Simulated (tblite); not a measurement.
# C4H14OSSi2: geometry relaxation

C4H14OSSi2, computed with GFN2-xTB geometry optimisation, gas phase (tblite 0.8.0).

It belongs to a series of runs on one base structure; here: H on Si replaced by C2H5.

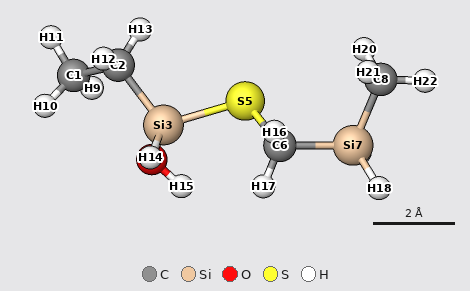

*The input geometry (ball-and-stick view, seen at a tilt; atoms are numbered from 1 in the order of the input).*

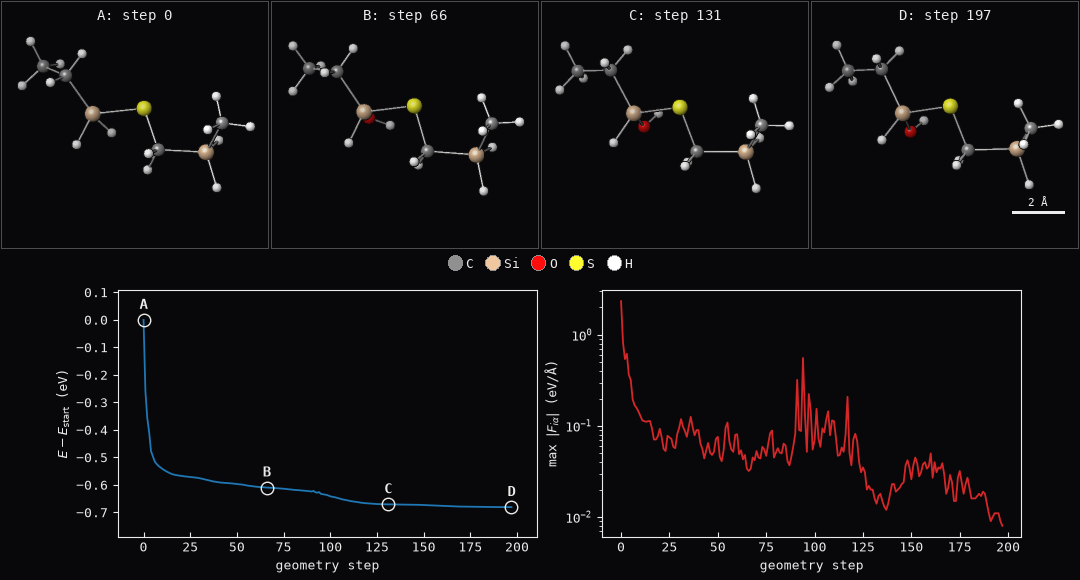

*Frames of the relaxation (ball-and-stick view, seen at a tilt) above the curves, on which the letters mark them (steps are counted from 0).*

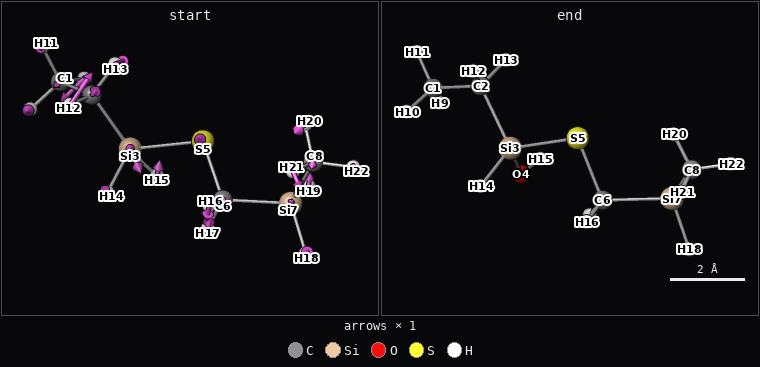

*Before (left) and after (right) the relaxation, at one scale (ball-and-stick view, seen at a tilt). The pink arrows give the displacements, at true length.*

H12 moves most after the best rigid fit: 1.14 Å. By element the largest moves are H 1.14 Å, O 0.87 Å, S 0.64 Å, C 0.49 Å, Si 0.28 Å. Among the contacts that change: Si3–O4 1.709 → 1.628 Å, C6–Si7 1.860 → 1.906 Å, O4–H15 0.997 → 0.955 Å, Si7–C8 1.860 → 1.894 Å. Among the angles that change: Si3–O4–H15 106.7° → 122.4°, O4–Si3–H14 111.1° → 100.0°, Si3–S5–C6 108.2° → 98.9°. After 197 geometry steps the energy has fallen by 0.681 eV. The largest force component goes from 2.3 to 0.008 eV/Å. (Atoms are counted from 1 in the order of the input.)

The input and output of the run follow.

Input file
```
{"job": {"kind": "relax", "xc": "GFN2-xTB", "basis": "xTB"}, "charge": 0, "multiplicity": 1}
C     -4.014900     0.722900    -0.322800
C     -2.650400     1.220900     0.065000
Si    -1.555800    -0.270400     0.355400
O     -2.283700    -1.610000    -0.417200
S      0.386100     0.052500    -0.450200
C      1.592200    -0.594400     0.717400
Si     3.200700    -0.964700    -0.139000
C      3.992200     0.651600    -0.608400
H     -3.892400    -0.007900    -1.146800
H     -4.545500     0.293300     0.564700
H     -4.597100     1.617200    -0.634900
H     -2.664700     1.839000     0.991300
H     -2.249800     1.834500    -0.736900
H     -1.468400    -0.480400     1.801600
H     -1.601600    -2.337300    -0.432700
H      1.798200     0.166500     1.516800
H      1.171200    -1.528900     1.150200
H      4.083000    -1.694900     0.771700
H      2.894300    -1.734000    -1.338400
H      3.361600     1.105500    -1.387500
H      4.029300     1.293800     0.307800
H      5.005200     0.444600    -1.013300
```

The first line tells a small driver script what to run in tblite; the rest is the geometry in Å.

Run as:
```bash
OMP_NUM_THREADS=1 python <driver script> task.json out
```

The program's output
```
step      E/eV     max force
  0    -721.22227    2.557
  1    -721.48118    1.317
  2    -721.57884    0.840
  3    -721.62995    0.904
  4    -721.69929    0.443
  5    -721.71799    0.364
  6    -721.73695    0.230
  7    -721.74585    0.220
  8    -721.75286    0.193
  9    -721.75814    0.174
 10    -721.76338    0.147
 11    -721.76791    0.138
 12    -721.77198    0.135
 13    -721.77565    0.119
 14    -721.77901    0.122
 15    -721.78195    0.146
 16    -721.78422    0.109
 17    -721.78581    0.079
 18    -721.78703    0.077
 19    -721.78809    0.092
 20    -721.78911    0.100
 21    -721.79014    0.091
 22    -721.79105    0.071
 23    -721.79179    0.072
 24    -721.79249    0.087
 25    -721.79324    0.080
 26    -721.79404    0.085
 27    -721.79477    0.068
 28    -721.79545    0.081
 29    -721.79627    0.097
 30    -721.79749    0.106
 31    -721.79912    0.120
 32    -721.80088    0.107
 33    -721.80242    0.099
 34    -721.80383    0.088
 35    -721.80548    0.107
 36    -721.80737    0.135
 37    -721.80896    0.104
 38    -721.81011    0.094
 39    -721.81120    0.111
 40    -721.81226    0.094
 41    -721.81329    0.069
 42    -721.81401    0.058
 43    -721.81443    0.048
 44    -721.81485    0.068
 45    -721.81542    0.079
 46    -721.81597    0.060
 47    -721.81645    0.052
 48    -721.81702    0.055
 49    -721.81788    0.077
 50    -721.81887    0.087
 51    -721.81971    0.066
 52    -721.82031    0.060
 53    -721.82100    0.068
 54    -721.82208    0.101
 55    -721.82355    0.117
 56    -721.82493    0.074
 57    -721.82580    0.075
 58    -721.82642    0.066
 59    -721.82722    0.095
 60    -721.82822    0.101
 61    -721.82909    0.064
 62    -721.82966    0.064
 63    -721.83014    0.050
 64    -721.83064    0.055
 65    -721.83129    0.048
 66    -721.83165    0.038
 67    -721.83198    0.035
 68    -721.83231    0.049
 69    -721.83275    0.049
 70    -721.83323    0.058
 71    -721.83373    0.052
 72    -721.83423    0.047
 73    -721.83477    0.060
 74    -721.83533    0.056
 75    -721.83594    0.051
 76    -721.83669    0.069
 77    -721.83769    0.095
 78    -721.83784    0.100
 79    -721.83932    0.060
 80    -721.83980    0.068
 81    -721.84029    0.061
 82    -721.84059    0.052
 83    -721.84118    0.063
 84    -721.84178    0.071
 85    -721.84237    0.065
 86    -721.84292    0.048
 87    -721.84352    0.046
 88    -721.84423    0.059
 89    -721.84505    0.072
 90    -721.84626    0.097
 91    -721.84377    0.490
 92    -721.84868    0.119
 93    -721.85028    0.105
 94    -721.84827    0.736
 95    -721.85477    0.160
 96    -721.85605    0.059
 97    -721.85729    0.331
 98    -721.85834    0.197
 99    -721.86062    0.059
100    -721.86347    0.074
101    -721.86515    0.218
102    -721.86636    0.074
103    -721.86776    0.074
104    -721.86988    0.131
105    -721.87153    0.087
106    -721.87395    0.151
107    -721.87517    0.182
108    -721.87637    0.079
109    -721.87791    0.127
110    -721.87950    0.114
111    -721.88102    0.076
112    -721.88190    0.062
113    -721.88257    0.052
114    -721.88350    0.064
115    -721.88487    0.065
116    -721.88634    0.111
117    -721.88715    0.228
118    -721.88809    0.054
119    -721.88860    0.054
120    -721.88915    0.084
121    -721.88960    0.093
122    -721.89014    0.075
123    -721.89070    0.046
124    -721.89122    0.033
125    -721.89158    0.035
126    -721.89184    0.031
127    -721.89207    0.025
128    -721.89230    0.026
129    -721.89247    0.023
130    -721.89259    0.022
131    -721.89268    0.020
132    -721.89280    0.018
133    -721.89293    0.018
134    -721.89305    0.022
135    -721.89314    0.020
136    -721.89323    0.016
137    -721.89332    0.015
138    -721.89340    0.017
139    -721.89348    0.019
140    -721.89355    0.024
141    -721.89362    0.024
142    -721.89371    0.020
143    -721.89381    0.022
144    -721.89392    0.023
145    -721.89404    0.023
146    -721.89418    0.030
147    -721.89436    0.038
148    -721.89458    0.042
149    -721.89483    0.037
150    -721.89512    0.027
151    -721.89542    0.038
152    -721.89574    0.048
153    -721.89607    0.043
154    -721.89637    0.033
155    -721.89667    0.039
156    -721.89696    0.042
157    -721.89727    0.043
158    -721.89757    0.046
159    -721.89785    0.047
160    -721.89808    0.058
161    -721.89827    0.032
162    -721.89851    0.047
163    -721.89882    0.040
164    -721.89948    0.045
165    -721.89984    0.042
166    -721.90013    0.043
167    -721.90032    0.031
168    -721.90052    0.027
169    -721.90069    0.024
170    -721.90080    0.030
171    -721.90089    0.024
172    -721.90098    0.020
173    -721.90107    0.020
174    -721.90118    0.029
175    -721.90130    0.035
176    -721.90143    0.028
177    -721.90156    0.026
178    -721.90168    0.023
179    -721.90178    0.027
180    -721.90188    0.022
181    -721.90195    0.020
182    -721.90203    0.018
183    -721.90210    0.018
184    -721.90219    0.019
185    -721.90230    0.021
186    -721.90242    0.023
187    -721.90252    0.025
188    -721.90260    0.019
189    -721.90265    0.016
190    -721.90269    0.013
191    -721.90271    0.013
192    -721.90273    0.013
193    -721.90274    0.014
194    -721.90276    0.014
195    -721.90278    0.014
196    -721.90279    0.012
197    -721.90281    0.009
```

Trajectory as extended XYZ (Å, eV, eV/Å), 5 of the 198 frames kept, from step=0 to step=197
```
22
Properties=species:S:1:pos:R:3:forces:R:3 step=0 energy=-721.22227
C    -4.0149    0.7229   -0.3228   -1.0100   0.5390   0.1830
C    -2.6504    1.2209    0.0650    0.5500   0.1780   0.5450
Si   -1.5558   -0.2704    0.3554   -0.7530  -1.2990  -0.0680
O    -2.2837   -1.6100   -0.4172    2.3440   0.2120   1.0000
S     0.3861    0.0525   -0.4502    0.1180   0.4520  -0.6610
C     1.5922   -0.5944    0.7174   -0.5060  -0.2380   1.6280
Si    3.2007   -0.9647   -0.1390    0.5670  -0.7800  -0.4740
C     3.9922    0.6516   -0.6084    0.4000   0.4880   0.0620
H    -3.8924   -0.0079   -1.1468   -0.5610   0.5200   0.6600
H    -4.5455    0.2933    0.5647    0.5010   0.0490  -0.9550
H    -4.5971    1.6172   -0.6349    0.0130  -0.7910  -0.1190
H    -2.6647    1.8390    0.9913   -0.1520  -0.2670  -0.6730
H    -2.2498    1.8345   -0.7369    0.0270   0.1640  -0.0330
H    -1.4684   -0.4804    1.8016    0.1430  -0.2410  -0.0680
H    -1.6016   -2.3373   -0.4327   -1.3620   0.8630  -0.2300
H     1.7982    0.1665    1.5168   -0.5750  -0.7400  -0.4980
H     1.1712   -1.5289    1.1502    0.2290   0.7800   0.0170
H     4.0830   -1.6949    0.7717   -0.0310  -0.1400   0.1150
H     2.8943   -1.7340   -1.3384    0.0180  -0.2110  -0.0870
H     3.3616    1.1055   -1.3875    0.5030   0.1660   0.4100
H     4.0293    1.2938    0.3078    0.2210  -0.2670  -1.0990
H     5.0052    0.4446   -1.0133   -0.6830   0.5650   0.3440
22
Properties=species:S:1:pos:R:3:forces:R:3 step=49 energy=-721.81788
C    -4.1147    0.7489   -0.2361   -0.0040  -0.0180   0.0080
C    -2.6781    1.2171   -0.0570    0.0330  -0.0320  -0.0020
Si   -1.4948   -0.1920    0.3899    0.0020  -0.0240   0.0360
O    -2.0258   -1.5829   -0.2669   -0.0180   0.0400   0.0040
S     0.4530    0.2951   -0.3968    0.0320   0.0250   0.0060
C     1.5219   -0.6928    0.7163   -0.0230  -0.0030  -0.0070
Si    3.2370   -0.9788   -0.0703   -0.0420   0.0550  -0.0080
C     4.0256    0.6504   -0.6250    0.0100   0.0040  -0.0010
H    -4.1925    0.0890   -1.0952    0.0020  -0.0350   0.0060
H    -4.4523    0.2015    0.6386   -0.0190  -0.0090   0.0470
H    -4.7803    1.5954   -0.3919   -0.0150   0.0180  -0.0120
H    -2.6370    1.9684    0.7326   -0.0170   0.0130  -0.0020
H    -2.3527    1.7134   -0.9717    0.0380   0.0160  -0.0200
H    -1.3455   -0.4080    1.8317    0.0000   0.0270  -0.0720
H    -1.4449   -2.2315   -0.6565    0.0090   0.0090  -0.0140
H     1.5792   -0.1592    1.6616    0.0170   0.0200   0.0090
H     1.0267   -1.6432    0.8959   -0.0200  -0.0300   0.0180
H     4.0452   -1.6498    0.9549    0.0360  -0.0180   0.0360
H     3.0449   -1.8772   -1.2104   -0.0010  -0.0380  -0.0610
H     3.3646    1.2005   -1.2897   -0.0120  -0.0350   0.0230
H     4.2574    1.2972    0.2169   -0.0160  -0.0100   0.0130
H     4.9527    0.4582   -1.1570    0.0070   0.0240  -0.0060
22
Properties=species:S:1:pos:R:3:forces:R:3 step=98 energy=-721.85834
C    -4.1200    0.7203   -0.0573   -0.0080  -0.0240   0.0000
C    -2.6808    1.1885   -0.2268   -0.0070   0.0000  -0.0190
Si   -1.4387   -0.1076    0.3688   -0.0310  -0.0200  -0.0010
O    -1.7201   -1.5820   -0.2649    0.1020  -0.0730  -0.0940
S     0.5299    0.4965   -0.2542   -0.0230   0.0430   0.0450
C     1.4824   -0.7353    0.7087   -0.0020   0.0080  -0.0210
Si    3.1889   -1.0183   -0.0922    0.0170  -0.0130   0.0030
C     3.9918    0.6376   -0.5307    0.0030  -0.0010  -0.0090
H    -4.2741   -0.2255   -0.5718   -0.0110   0.0200   0.0100
H    -4.3535    0.5716    0.9949    0.0160  -0.0010  -0.0240
H    -4.8172    1.4536   -0.4626    0.0220  -0.0350   0.0170
H    -2.5460    2.1242    0.3164    0.0330  -0.0100  -0.0310
H    -2.4981    1.4083   -1.2806   -0.0150   0.0440  -0.0050
H    -1.4357   -0.3310    1.8090   -0.0200   0.0110   0.0010
H    -1.2086   -1.9104   -1.0067   -0.1480   0.0610   0.1140
H     1.5567   -0.3566    1.7261    0.0170   0.0090  -0.0220
H     0.9068   -1.6571    0.7356    0.0050  -0.0070   0.0030
H     3.9660   -1.7779    0.8961    0.0410  -0.0140  -0.0130
H     3.0016   -1.8169   -1.3112   -0.0210  -0.0080   0.0230
H     3.3228    1.2257   -1.1532    0.0050  -0.0010   0.0030
H     4.2203    1.2297    0.3512    0.0080  -0.0260   0.0050
H     4.9151    0.4818   -1.0806    0.0170   0.0380   0.0150
22
Properties=species:S:1:pos:R:3:forces:R:3 step=148 energy=-721.89458
C    -4.0967    0.7044   -0.0502   -0.0130  -0.0130  -0.0020
C    -2.6617    1.1233   -0.3400    0.0010  -0.0050   0.0100
Si   -1.4230   -0.0971    0.4066    0.0070   0.0060   0.0010
O    -1.6220   -1.6286   -0.1086    0.0020  -0.0050  -0.0160
S     0.5502    0.5868   -0.1039   -0.0420  -0.0010   0.0010
C     1.5204   -0.7136    0.7466   -0.0120   0.0100   0.0000
Si    3.1675   -1.0046   -0.1683    0.0020   0.0200  -0.0240
C     4.0316    0.6540   -0.4712    0.0030   0.0020   0.0000
H    -4.2948   -0.2917   -0.4388    0.0130  -0.0160  -0.0030
H    -4.2785    0.6856    1.0216   -0.0030   0.0070  -0.0090
H    -4.8051    1.3934   -0.5066   -0.0010   0.0160   0.0060
H    -2.4926    2.1204    0.0633    0.0060   0.0230  -0.0020
H    -2.5186    1.2022   -1.4197    0.0040  -0.0040  -0.0020
H    -1.5308   -0.2965    1.8429   -0.0010   0.0090   0.0170
H    -1.5832   -1.8596   -1.0346    0.0020  -0.0150   0.0100
H     1.6633   -0.3789    1.7715    0.0220   0.0080   0.0040
H     0.9162   -1.6160    0.7697   -0.0010  -0.0070  -0.0150
H     3.9732   -1.8943    0.6801    0.0010  -0.0010  -0.0020
H     2.8583   -1.6692   -1.4411    0.0140   0.0030   0.0070
H     3.4036    1.3047   -1.0746    0.0050  -0.0160   0.0150
H     4.2367    1.1750    0.4607    0.0030  -0.0220  -0.0050
H     4.9755    0.5195   -0.9917   -0.0130   0.0010   0.0090
22
Properties=species:S:1:pos:R:3:forces:R:3 step=197 energy=-721.90281
C    -4.1145    0.6852   -0.0831    0.0050   0.0020   0.0010
C    -2.6792    1.0793   -0.4049    0.0030  -0.0020  -0.0010
Si   -1.4334   -0.0395    0.4771   -0.0020  -0.0020   0.0070
O    -1.6243   -1.6229    0.1491   -0.0040   0.0050   0.0060
S     0.5225    0.5965   -0.1441   -0.0030   0.0010  -0.0040
C     1.5159   -0.7151    0.6597    0.0000   0.0000   0.0030
Si    3.1420   -0.9793   -0.2995    0.0010  -0.0010  -0.0060
C     4.1012    0.6526   -0.3556    0.0000   0.0010   0.0020
H    -4.3003   -0.3511   -0.3564    0.0000   0.0000   0.0000
H    -4.3077    0.7897    0.9814   -0.0020  -0.0020   0.0030
H    -4.8213    1.3137   -0.6221   -0.0040  -0.0010   0.0010
H    -2.5183    2.1175   -0.1167    0.0000  -0.0020  -0.0020
H    -2.5269    1.0363   -1.4857   -0.0020   0.0040  -0.0030
H    -1.5271   -0.0691    1.9286    0.0010   0.0020  -0.0020
H    -1.6203   -1.9643   -0.7425    0.0020  -0.0030  -0.0080
H     1.6877   -0.3997    1.6864    0.0010   0.0020   0.0060
H     0.9145   -1.6194    0.6805   -0.0020  -0.0020  -0.0030
H     3.8917   -2.0247    0.4123    0.0010  -0.0020   0.0000
H     2.8027   -1.4422   -1.6500    0.0040   0.0020   0.0010
H     3.4702    1.4486   -0.7414    0.0020   0.0010  -0.0030
H     4.4379    0.9502    0.6340   -0.0020  -0.0010   0.0010
H     4.9766    0.5773   -0.9933    0.0010  -0.0020   0.0000
```

Summary

- outcome: converged
- total energy: −721.9028 eV
- hardware: 1 CPU thread, shared host
- wall time: 2.1 s
- peak memory: 0.18 GiB

Hardware: one thread of Arm Neoverse V1. The machine was shared with other jobs.
